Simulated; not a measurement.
# Ring statistics of amorphous Si₀.₉₀Ge₀.₁₀

Amorphous Si₀.₉₀Ge₀.₁₀ at 2.65 g/cm³. The cell comes from a melt at 3500 K, run with Tersoff's potential (1989) and cooled to 700 K at 3 K/ps; the structure is a snapshot at 700 K.

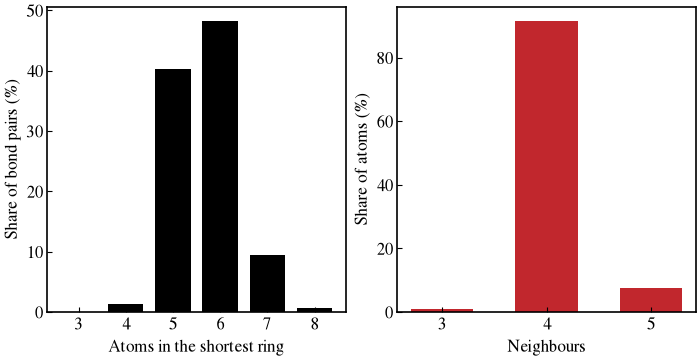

For every two bonds that meet at an atom, the left panel takes the smallest closed loop of bonds that runs through both. In crystalline silicon, germanium and diamond this is always a ring of six. Here 48 % of the pairs close in six atoms, 40 % in five and 10 % in seven. 91 % of the atoms have four neighbours, 7 % five and 1 % three. Odd rings can't occur in a diamond lattice, so they measure how far the network is from a crystal.

Values given without a source come from calculations.

Cost of the run (SCF and DOS, PBE, Si85Ge9, 94 atoms, k-mesh 1×1×1, cutoff 420 eV): 25 s of wall time on 4 threads of Arm Neoverse V2, shared host.
